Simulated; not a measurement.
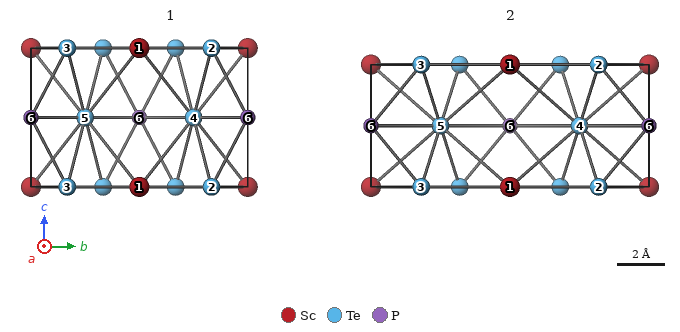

Two geometries of solid ScTe4P (built on the LaNi4Rh-65 type type), drawn at one scale. One is the start of a relaxation, the other its converged end. Style: ball-and-stick. Shown: the conventional cell (2 times the calculation's cell), along the a axis. Lengths and directions refer to the drawn axes.

The calculation used DFT, PBEsol, plane waves, PAW. (plane-wave cutoff 420 eV; k-point mesh 4 × 4 × 4; occupations fermi dirac; smearing width 0.03 eV; no spin polarisation; cell and atoms relaxed; force threshold 0.01 eV/Å; at most 120 steps)

**Which geometry has the lower energy?**

Structure 1 is the relaxed one. The largest moves relative to the cell, 0.13 Å, are those of Te2 and Te3. Te2 goes along +b. Sc and P stay in place. The drawn cell changes as follows: a 6.467 → 5.793 Å (−10.4 %), b 11.990 → 9.349 Å (−22.0 %), c 5.277 → 5.987 Å (+13.5 %); the volume changes by −20.8 %. Near-neighbour distances that change, for instance: Te2–Te3 4.337 → 3.128 Å, Sc1–Te2 3.827 → 3.110 Å, Te4–P6 3.406 → 2.750 Å, Sc1–Te2 (another image) 3.893 → 3.292 Å. Among the angles between lasting bonds that change: Te2–Te4–Te3 69.1° → 57.5°, Te4–Te3–Te4 110.9° → 122.5°, Te2–Te4–Te5 59.7° → 64.9°. The space group stays Cmmm (No. 65). Over 10 accepted moves (12 points after the start) the energy falls by 548 meV per atom. Largest force component: 0.67 eV/Å at the start, 0.00067 eV/Å at the end. Pressure: −6.27 GPa at the start and 0.00 GPa at the end. The SCF was repeated twice at an unchanged geometry on a basis and grid sized afresh for the cell, which shifted the energy by less than 0.05 meV per atom at most.

Limits of the set-up: layers or molecules are held without a dispersion correction, so their spacing is unreliable.

The PBEsol relaxation behind this (6 atoms in its input) took 80 s (wall time) on 2 threads of Arm Neoverse V1, with a peak memory of 0.6 GiB. Launch command: `dft run input.yaml --threads 2 --pin off --max-ram 2211MiB --backend cpu --events-out ev --progress --plain --runs-dir out`. The host was shared, so the time is rough. The program was a development build.
